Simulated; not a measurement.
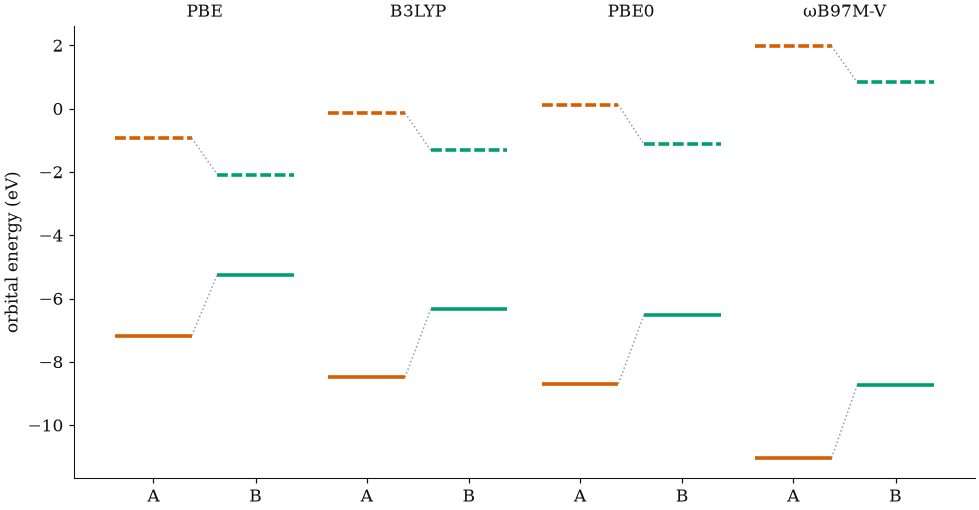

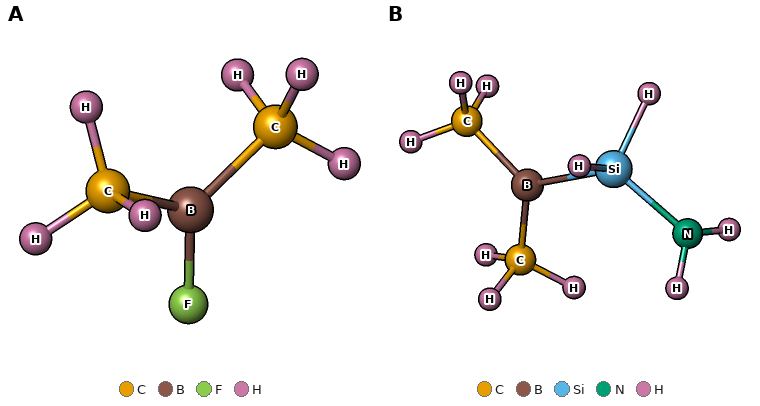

One change: A, C₂H₆BF (SMILES CB(C)F), becomes B, C₂H₁₀BNSi (SMILES CB(C)[SiH2]N). F on B is replaced by SiNH₄ (bound through Si). HOMO (solid) and LUMO (dashed) computed in def2-TZVPP at PBE0-D4/def2-TZVP geometries, both minima by their frequencies, gas phase. Empty levels above zero depend strongly on the basis.

What does the change do to HOMO and LUMO?

Answer. PBE: the HOMO rises by 1.92 eV, the LUMO falls by 1.15 eV, and the separation goes from 6.23 to 3.16 eV. B3LYP: the HOMO rises by 2.15 eV, the LUMO falls by 1.18 eV, and the separation goes from 8.35 to 5.03 eV. PBE0: the HOMO rises by 2.17 eV, the LUMO falls by 1.25 eV, and the separation goes from 8.82 to 5.40 eV. ωB97M-V: the HOMO rises by 2.30 eV, the LUMO falls by 1.14 eV, and the separation goes from 13.01 to 9.56 eV.

Do the functionals agree on the effect?

Answer. They agree on the direction for both levels; the HOMO shift lies between 1.92 and 2.30 eV and the LUMO shift between −1.25 and −1.14 eV, while the separations themselves differ by up to 6.8 eV between functionals.

Caveats: one conformer of each flexible molecule.
